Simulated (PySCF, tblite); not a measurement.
# FeN3H6 (sextet): changes of charge

What do calculations give for the changes of charge of FeN3H6 (sextet) (`[NH2][Fe]([NH2])[NH2]`)?

Programs: tblite 0.8.0 and PySCF 2.14.0, with routines of our own; each step states its level. All values are computed. Atoms count from 0.

## Step 1: The starting structure

10 atoms, charge 0, multiplicity 6; geometry from: start built from the parent or by distance geometry.

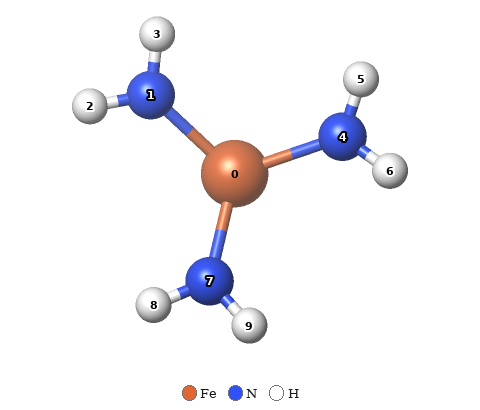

The starting geometry (iron orange, nitrogen blue, hydrogen white); sticks join atoms by distance alone.

## Step 2: Optimising the geometry with GFN2-xTB

Job settings and geometry (Å):

```
{"job": {"kind": "relax", "xc": "GFN2-xTB", "basis": "xTB"}, "charge": 0, "multiplicity": 6}
Fe    -0.042300    -0.041000     0.584700
N      1.876100    -0.006100     0.224900
H      2.500700    -0.823200     0.071600
H      2.479300     0.817800     0.143700
N     -0.954600     1.641300     0.072900
H     -0.537600     2.560000    -0.040100
H     -1.922400     1.762500    -0.220900
N     -0.939100    -1.631800    -0.130700
H     -0.514900    -2.548300    -0.324700
H     -1.927500    -1.721800    -0.426500
```

The run is started by

```
OMP_NUM_THREADS=1 python redox_run.py task.json out
```

The driver reads the jobs from task.json and runs them one after another.

Standard output:

```text
step      E/eV     max force
  0    -402.03133    1.004
  1    -402.05917    0.113
  2    -402.05978    0.091
  3    -402.06069    0.081
  4    -402.06110    0.049
  5    -402.06118    0.027
  6    -402.06124    0.026
  7    -402.06132    0.039
  8    -402.06139    0.037
  9    -402.06144    0.022
 10    -402.06147    0.016
 11    -402.06148    0.014
 12    -402.06149    0.009
```

Along the way:

```
step  energy from step 0 (eV)  largest force (eV/Å)
   0                   0.0000                1.0039
   1                  -0.0278                0.1126
   2                  -0.0284                0.0909
   3                  -0.0294                0.0808
   4                  -0.0298                0.0489
   5                  -0.0298                0.0269
   6                  -0.0299                0.0256
   7                  -0.0300                0.0393
   8                  -0.0301                0.0371
   9                  -0.0301                0.0221
  10                  -0.0301                0.0162
  11                  -0.0301                0.0137
  12                  -0.0302                0.0090
```

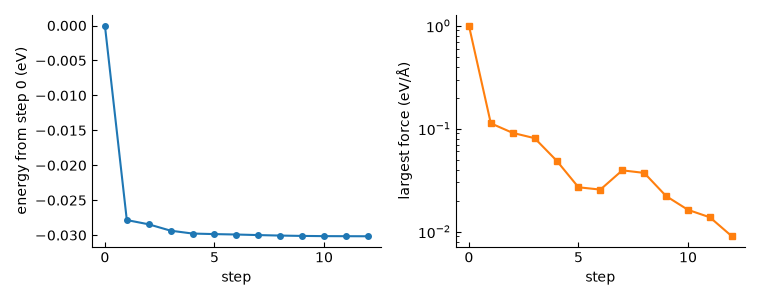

Energy and largest force along the relaxation.

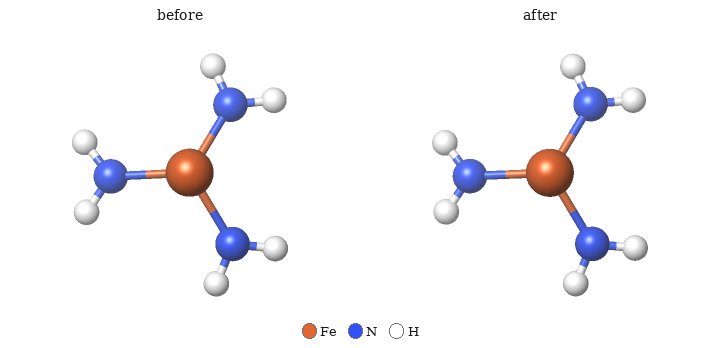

The geometry before (left) and after (right).

Close pairs (by a distance rule), those that changed most:

```
  bond  before (Å)  after (Å)  change (Å)
 N1–H2       1.040      1.015      -0.025
Fe0–N1       1.952      1.975      +0.023
 N7–H9       1.036      1.015      -0.021
 N7–H8       1.028      1.015      -0.014
Fe0–N7       1.961      1.974      +0.013
 N1–H3       1.024      1.015      -0.010
Fe0–N4       1.981      1.974      -0.007
 N4–H6       1.019      1.015      -0.004
```

The end geometry stands in the next job.

## Step 3: Infrared spectrum with GFN2-xTB

Job settings and geometry (Å):

```
{"job": {"kind": "ir", "xc": "GFN2-xTB", "basis": "xTB"}, "charge": 0, "multiplicity": 6}
Fe    -0.053456    -0.033717     0.583423
N      1.889983    -0.009236     0.234267
H      2.491386    -0.809116     0.066487
H      2.480353     0.810762     0.142239
N     -0.953215     1.642792     0.057608
H     -0.529237     2.560142    -0.033849
H     -1.924622     1.753480    -0.214352
N     -0.947634    -1.642113    -0.131612
H     -0.519371    -2.540938    -0.326909
H     -1.916443    -1.722737    -0.422358
```

Standard output:

```text
mode    cm-1     km/mol
  1      78.9      0.11
  2     127.5      4.35
  3     128.0      4.22
  4     279.0      0.00
  5     299.5      0.00
  6     300.2      0.02
  7     340.4      0.01
  8     380.8     14.06
  9     381.7     13.31
 10     395.8      1.00
 11     435.6    156.41
 12     436.1    152.95
 13     451.7      2.29
 14     452.4      2.59
 15     510.3    571.13
 16    1495.5      1.50
 17    1495.6      1.64
 18    1504.5      4.60
 19    3391.4      0.38
 20    3396.4      9.22
 21    3397.1      8.78
 22    3410.0      0.16
 23    3416.9      7.91
 24    3417.8      7.80
ZPE 178.980  H(298)-E 204.855  G(298)-E 93.861 kJ/mol  S 372.27 J/(mol K)
```

Hardware: 1 thread of Arm Neoverse V1, shared host.

The strongest bands and the atoms that carry them (share of the mass-weighted mode):

```
cm⁻¹  km/mol                               atoms
 381    14.1  H3 18 %, H9 18 %, N4 14 %, N7 12 %
 382    13.3  H5 18 %, H6 17 %, N1 14 %, N7 13 %
 436   156.4          Fe0 26 %, N1 20 %, N7 20 %
 436   152.9                   Fe0 27 %, N4 26 %
 510   571.1  H6 13 %, H5 13 %, H9 13 %, H2 12 %
3396     9.2  H6 28 %, H5 24 %, H2 18 %, H3 10 %
3397     8.8  H9 29 %, H8 24 %, H3 22 %, H2 21 %
3417     7.9  H5 27 %, H6 25 %, H2 14 %, H3 11 %
```

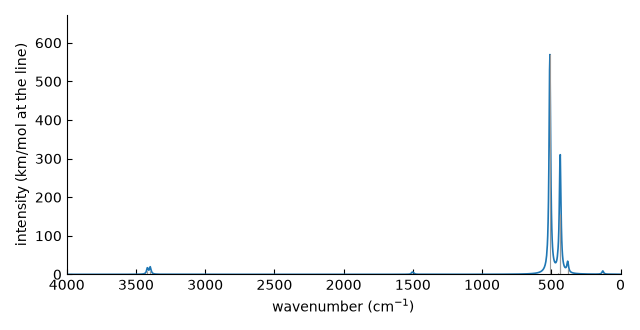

The infrared spectrum from these modes, unscaled. Lines are broadened to a width of 14 cm⁻¹ (Lorentzian).

## Step 4: Geometry optimisation at PBE0-D3(BJ)/ma-def2-SVP

Settings changed since step 3:

```diff
@@ -1,2 +1,2 @@
-{"job": {"kind": "ir", "xc": "GFN2-xTB", "basis": "xTB"}, "charge": 0, "multiplicity": 6}
+{"job": {"xc": "PBE0", "basis": "ma-def2-SVP", "d3": "d3bj", "grid": 1, "kind": "geom"}, "charge": 0, "multiplicity": 6}
 Fe    -0.053456    -0.033717     0.583423
```

Standard output:

```text
step   0  E = -1430.89157993  max force = 0.046945
step   1  E = -1430.90695121  max force = 0.015727
step   2  E = -1430.90976628  max force = 0.012738
step   3  E = -1430.91290423  max force = 0.003344
step   4  E = -1430.91329497  max force = 0.000711
step   5  E = -1430.91331738  max force = 0.000313
step   6  E = -1430.91331949  max force = 0.000175
optimisation converged
```

It took 2.2 min on 1 thread of Arm Neoverse V1, shared host; peak memory 0.51 GiB.

The steps of the relaxation:

```
step  energy from step 0 (eV)  largest force component (eV/Å)
   0                   0.0000                          2.4140
   1                  -0.4183                          0.8087
   2                  -0.4949                          0.6550
   3                  -0.5803                          0.1720
   4                  -0.5909                          0.0366
   5                  -0.5915                          0.0161
   6                  -0.5916                          0.0090
```

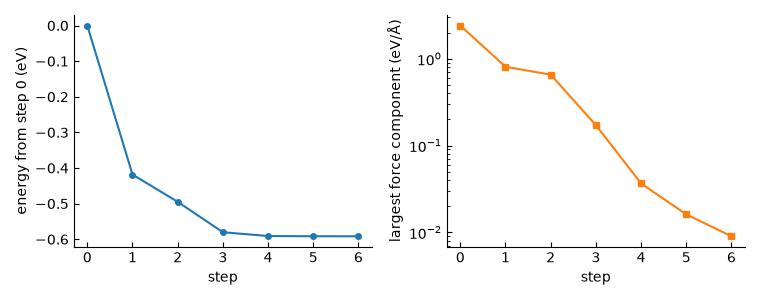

Energy and force, step by step.

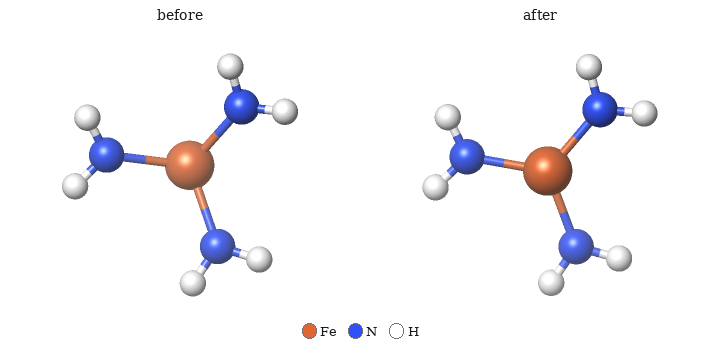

The geometry before (left) and after (right).

Close pairs (by a distance rule), those that changed most:

```
  bond  before (Å)  after (Å)  change (Å)
Fe0–N1       1.975      1.868      -0.107
Fe0–N7       1.974      1.867      -0.107
Fe0–N4       1.974      1.868      -0.106
 N1–H3       1.015      1.017      +0.002
 N7–H8       1.015      1.017      +0.002
 N7–H9       1.015      1.017      +0.002
 N1–H2       1.015      1.017      +0.002
 N4–H5       1.015      1.017      +0.002
```

The final coordinates are the input of the step that follows.

```
                         at the end point                value
  point group (found at 0.08 Å tolerance)                  D3h
rotational constants (GHz, main isotopes)  5.412, 5.385, 2.699
                        dipole moment (D)                 0.03
                                     ⟨S²⟩                8.763
```

## Step 5: Single point (FeN3H6 (sextet)): B3LYP-D3(BJ)/ma-def2-SVP

Geometry: PBE0-D3(BJ)/ma-def2-SVP.

Job settings and geometry (Å):

```
{"job": {"kind": "sp", "xc": "B3LYP", "basis": "ma-def2-SVP", "d3": "d3bj", "grid": 2}, "charge": 0, "multiplicity": 6}
Fe     0.004488     0.001880    -0.004251
N      1.863467    -0.004400     0.176507
H      2.455260    -0.831374     0.183074
H      2.449860     0.820273     0.277698
N     -0.934648     1.616211     0.002035
H     -0.523336     2.541807     0.092284
H     -1.942631     1.712049    -0.092488
N     -0.922116    -1.609224    -0.186183
H     -0.502932    -2.535602    -0.203207
H     -1.929404    -1.702277    -0.290515
```

Standard output:

```text
coarse grid: 37648 points
cycle   1  E = -1418.0741958854  dE =  1.203e+01  |g| = 3.333e+00  |ddm| = 2.839e+01
cycle   2  E = -1386.5425299818  dE =  3.153e+01  |g| = 6.634e+00  |ddm| = 4.601e+01
cycle   3  E = -1420.5139587886  dE = -3.397e+01  |g| = 4.106e+00  |ddm| = 4.203e+01
cycle   4  E = -1424.9347388046  dE = -4.421e+00  |g| = 3.649e+00  |ddm| = 3.534e+00
cycle   5  E = -1424.0676232789  dE =  8.671e-01  |g| = 3.795e+00  |ddm| = 7.556e-01
cycle   6  E = -1423.9472545693  dE =  1.204e-01  |g| = 3.812e+00  |ddm| = 9.617e-02
cycle   7  E = -1423.9952870184  dE = -4.803e-02  |g| = 3.806e+00  |ddm| = 6.911e-02
cycle   8  E = -1423.9915573393  dE =  3.730e-03  |g| = 3.810e+00  |ddm| = 8.966e-01
cycle   9  E = -1424.0823496527  dE = -9.079e-02  |g| = 3.806e+00  |ddm| = 1.090e+00
cycle  10  E = -1405.3712935566  dE =  1.871e+01  |g| = 7.194e+00  |ddm| = 2.597e+01
cycle  11  E = -1417.9494267958  dE = -1.258e+01  |g| = 3.184e+00  |ddm| = 2.855e+01
...
cycle  40  E = -1431.0816782790  dE = -1.957e-01  |g| = 7.984e-01  |ddm| = 6.004e-01
cycle  41  E = -1431.3644974490  dE = -2.828e-01  |g| = 1.426e-01  |ddm| = 6.734e-01
cycle  42  E = -1431.3709208775  dE = -6.423e-03  |g| = 7.865e-02  |ddm| = 1.348e-01
cycle  43  E = -1431.3724040041  dE = -1.483e-03  |g| = 6.091e-02  |ddm| = 8.494e-02
cycle  44  E = -1431.3738856746  dE = -1.482e-03  |g| = 1.438e-02  |ddm| = 7.235e-02
cycle  45  E = -1431.3739958927  dE = -1.102e-04  |g| = 2.457e-03  |ddm| = 3.531e-02
cycle  46  E = -1431.3739995405  dE = -3.648e-06  |g| = 5.805e-04  |ddm| = 3.653e-03
cycle  47  E = -1431.3739999252  dE = -3.847e-07  |g| = 3.188e-04  |ddm| = 1.440e-03
cycle  48  E = -1431.3739999854  dE = -6.022e-08  |g| = 8.731e-05  |ddm| = 7.572e-04
cycle  49  E = -1431.3739999898  dE = -4.375e-09  |g| = 2.707e-05  |ddm| = 1.416e-04
converged SCF energy = -1431.3739999898
```

Wall time 79 s (1 thread of Arm Neoverse V1, shared host); peak memory 0.57 GiB.

## Step 6: Single point (FeN3H6− (quintet)): B3LYP-D3(BJ)/ma-def2-SVP

Geometry: PBE0-D3(BJ)/ma-def2-SVP, that of another charge or spin state.

Settings changed since step 5:

```diff
@@ -1,2 +1,2 @@
-{"job": {"kind": "sp", "xc": "B3LYP", "basis": "ma-def2-SVP", "d3": "d3bj", "grid": 2}, "charge": 0, "multiplicity": 6}
+{"job": {"kind": "sp", "xc": "B3LYP", "basis": "ma-def2-SVP", "d3": "d3bj", "grid": 2}, "charge": -1, "multiplicity": 5}
 Fe     0.004488     0.001880    -0.004251
```

Standard output:

```text
coarse grid: 37648 points
cycle   1  E = -1418.2253403109  dE =  1.188e+01  |g| = 3.338e+00  |ddm| = 2.841e+01
cycle   2  E = -1383.3608243714  dE =  3.486e+01  |g| = 6.881e+00  |ddm| = 4.653e+01
cycle   3  E = -1420.2341832023  dE = -3.687e+01  |g| = 4.116e+00  |ddm| = 4.196e+01
cycle   4  E = -1424.9768884823  dE = -4.743e+00  |g| = 3.619e+00  |ddm| = 5.006e+00
cycle   5  E = -1424.7035694665  dE =  2.733e-01  |g| = 3.668e+00  |ddm| = 1.951e+00
cycle   6  E = -1424.5621372043  dE =  1.414e-01  |g| = 3.699e+00  |ddm| = 1.804e+00
cycle   7  E = -1424.6181222971  dE = -5.599e-02  |g| = 3.691e+00  |ddm| = 1.199e-01
cycle   8  E = -1424.4944713170  dE =  1.237e-01  |g| = 3.710e+00  |ddm| = 2.665e-01
cycle   9  E = -1424.5625556790  dE = -6.808e-02  |g| = 3.705e+00  |ddm| = 2.725e-01
cycle  10  E = -1365.1720823494  dE =  5.939e+01  |g| = 8.947e+00  |ddm| = 9.438e+01
cycle  11  E = -1419.1078756291  dE = -5.394e+01  |g| = 3.033e+00  |ddm| = 7.847e+01
...
cycle  43  E = -1431.4104810763  dE = -6.567e-03  |g| = 5.245e-02  |ddm| = 2.270e-01
cycle  44  E = -1431.4132188438  dE = -2.738e-03  |g| = 1.144e-02  |ddm| = 2.089e-01
cycle  45  E = -1431.4138421030  dE = -6.233e-04  |g| = 8.763e-03  |ddm| = 9.095e-02
cycle  46  E = -1431.4145233071  dE = -6.812e-04  |g| = 5.931e-03  |ddm| = 1.415e-01
cycle  47  E = -1431.4148284100  dE = -3.051e-04  |g| = 3.958e-03  |ddm| = 1.114e-01
cycle  48  E = -1431.4148963340  dE = -6.792e-05  |g| = 1.935e-03  |ddm| = 4.506e-02
cycle  49  E = -1431.4149247202  dE = -2.839e-05  |g| = 9.391e-04  |ddm| = 4.224e-02
cycle  50  E = -1431.4149270666  dE = -2.346e-06  |g| = 2.442e-04  |ddm| = 1.369e-02
cycle  51  E = -1431.4149271789  dE = -1.123e-07  |g| = 1.044e-04  |ddm| = 3.331e-03
cycle  52  E = -1431.4149271841  dE = -5.195e-09  |g| = 6.708e-05  |ddm| = 6.066e-04
converged SCF energy = -1431.4149271841
```

Wall time 89 s (1 thread of Arm Neoverse V1, shared host); peak memory 0.55 GiB.

## Step 7: Relaxing the molecule with GFN2-xTB

This step treats FeN3H6− (quintet).

Job settings and geometry (Å):

```
{"job": {"kind": "relax", "xc": "GFN2-xTB", "basis": "xTB"}, "charge": -1, "multiplicity": 5}
Fe     0.020700    -0.004200    -0.009500
N      1.852700     0.004300     0.153500
H      2.472700    -0.839000     0.186300
H      2.447400     0.834900     0.257100
N     -0.937900     1.612400     0.013400
H     -0.534300     2.540100     0.083500
H     -1.942200     1.717900    -0.103500
N     -0.910700    -1.600200    -0.181200
H     -0.493900    -2.542400    -0.204400
H     -1.938800    -1.705000    -0.285200
```

Standard output:

```text
step      E/eV     max force
  0    -407.02819    2.913
  1    -407.22152    0.827
  2    -407.32987    1.147
  3    -407.56540    1.082
  4    -407.72891    0.923
  5    -407.82470    0.611
  6    -407.87524    0.463
  7    -407.89988    0.332
  8    -407.90877    0.111
  9    -407.90982    0.063
 10    -407.90996    0.059
 11    -407.91025    0.041
 12    -407.91053    0.027
 13    -407.91073    0.020
 14    -407.91079    0.016
 15    -407.91081    0.015
 16    -407.91084    0.016
 17    -407.91089    0.019
 18    -407.91096    0.021
 19    -407.91104    0.022
 20    -407.91109    0.017
 21    -407.91112    0.015
 22    -407.91115    0.014
 23    -407.91117    0.011
 24    -407.91118    0.010
 25    -407.91120    0.013
 26    -407.91123    0.014
 27    -407.91125    0.012
 28    -407.91126    0.005
 29    -407.91139    0.474
 30    -407.91924    0.060
 31    -407.91957    0.048
 32    -407.92093    0.135
 33    -407.92196    0.155
 34    -407.92298    0.115
 35    -407.92383    0.079
 36    -407.92465    0.075
 37    -407.92517    0.060
 38    -407.92545    0.048
 39    -407.92574    0.050
 40    -407.92639    0.102
 41    -407.92830    0.195
 42    -407.93878    0.368
 43    -407.92581    0.795
 44    -407.94170    0.376
 45    -407.94339    0.375
 46    -407.94240    0.561
 47    -407.94758    0.361
 48    -407.94960    0.353
 49    -407.95979    0.377
 50    -407.96838    0.189
 51    -407.97202    0.117
 52    -407.97394    0.146
 53    -407.97532    0.139
 54    -407.97687    0.137
 55    -407.97767    0.146
 56    -407.97836    0.134
 57    -407.97929    0.139
 58    -407.98060    0.135
 59    -407.98190    0.103
 60    -407.98265    0.034
 61    -407.98279    0.027
 62    -407.98282    0.024
 63    -407.98284    0.020
 64    -407.98288    0.011
 65    -407.98289    0.008
```

Step by step: (not every step is listed)

```
step  energy from step 0 (eV)  largest force (eV/Å)
   0                   0.0000                2.9130
   1                  -0.1933                0.8274
   2                  -0.3017                1.1475
   3                  -0.5372                1.0823
   4                  -0.7007                0.9234
   5                  -0.7965                0.6114
   6                  -0.8471                0.4627
   7                  -0.8717                0.3316
   8                  -0.8806                0.1113
  13                  -0.8825                0.0205
  18                  -0.8828                0.0214
  23                  -0.8830                0.0112
  28                  -0.8831                0.0052
  33                  -0.8938                0.1550
  38                  -0.8973                0.0481
  43                  -0.8976                0.7953
  48                  -0.9214                0.3530
  53                  -0.9471                0.1387
  58                  -0.9524                0.1351
  60                  -0.9545                0.0341
  61                  -0.9546                0.0275
  62                  -0.9546                0.0239
  63                  -0.9547                0.0205
  64                  -0.9547                0.0114
  65                  -0.9547                0.0079
```

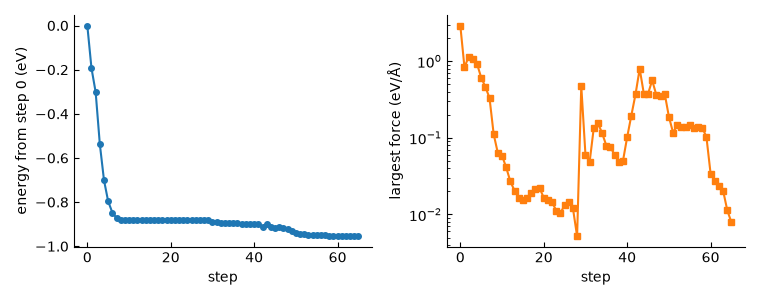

Energy and largest force along the relaxation.

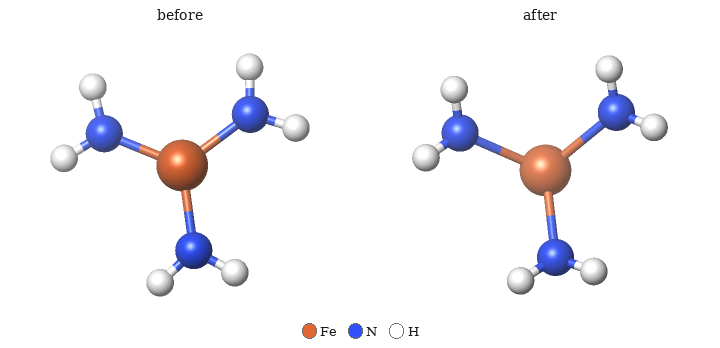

Before and after, at one scale.

Close pairs (by a distance rule), those that changed most:

```
  bond  before (Å)  after (Å)  change (Å)
Fe0–N1       1.839      2.111      +0.271
Fe0–N7       1.856      2.115      +0.259
Fe0–N4       1.880      2.112      +0.232
 N1–H2       1.047      1.022      -0.026
 N7–H9       1.039      1.022      -0.017
 N7–H8       1.031      1.022      -0.009
 N4–H5       1.014      1.022      +0.008
 N4–H6       1.017      1.022      +0.005
```

The next job starts from the end point, and lists it.

## Step 8: Infrared spectrum with GFN2-xTB

Job settings and geometry (Å):

```
{"job": {"kind": "ir", "xc": "GFN2-xTB", "basis": "xTB"}, "charge": -1, "multiplicity": 5}
Fe     0.075190     0.043888    -0.758598
N      1.980728     0.002528     0.148251
H      2.394707    -0.825128     0.581232
H      2.382341     0.783015     0.671275
N     -0.988054     1.714462    -0.024336
H     -0.560598     2.477162     0.504347
H     -1.947287     1.679797     0.325619
N     -0.972102    -1.714503    -0.226921
H     -0.534605    -2.524233     0.217047
H     -1.929352    -1.722974     0.130485
```

Standard output:

```text
mode    cm-1     km/mol
  1      42.4     55.54
  2      49.7     55.88
  3      88.1      0.03
  4     100.7      0.51
  5     110.4      0.08
  6     151.8      0.02
  7     220.2    348.33
  8     221.3    345.61
  9     338.8      0.26
 10     340.4      0.23
 11     344.5      2.74
 12     345.3      2.39
 13     388.2     19.01
 14     389.2     21.79
 15     458.5    208.89
 16    1613.5      2.10
 17    1614.3      2.01
 18    1621.9     16.45
 19    3295.8      1.02
 20    3303.2      9.24
 21    3303.5      8.50
 22    3306.3    246.24
 23    3306.6    181.53
 24    3307.6    123.83
ZPE 169.046  H(298)-E 199.905  G(298)-E 77.336 kJ/mol  S 411.10 J/(mol K)
```

Hardware: 1 thread of Arm Neoverse V1, shared host.

Which atoms move in the most intense modes:

```
cm⁻¹  km/mol                                atoms
  42    55.5  N4 30 %, N1 17 %, Fe0 17 %, H5 11 %
  50    55.9           N7 31 %, Fe0 18 %, N1 17 %
 220   348.3                     N7 29 %, N1 22 %
 221   345.6                     N4 33 %, N1 13 %
 458   208.9   H9 11 %, H6 11 %, H5 11 %, H8 11 %
3306   246.2   H5 24 %, H3 18 %, H2 16 %, H8 14 %
3307   181.5            H2 48 %, H3 22 %, H8 14 %
3308   123.8            H6 54 %, H5 26 %, H9 11 %
```

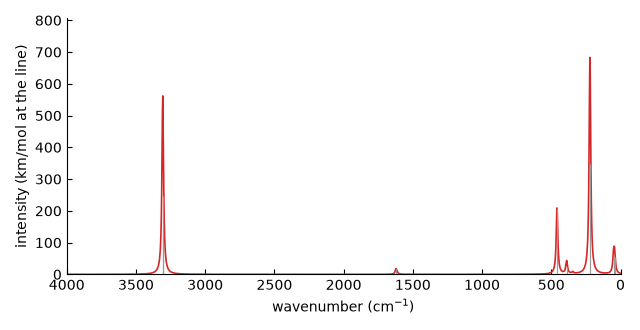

The infrared spectrum from these modes, unscaled. Lines are broadened to a width of 14 cm⁻¹ (Lorentzian).

(Part 1 of 3 ends here.)
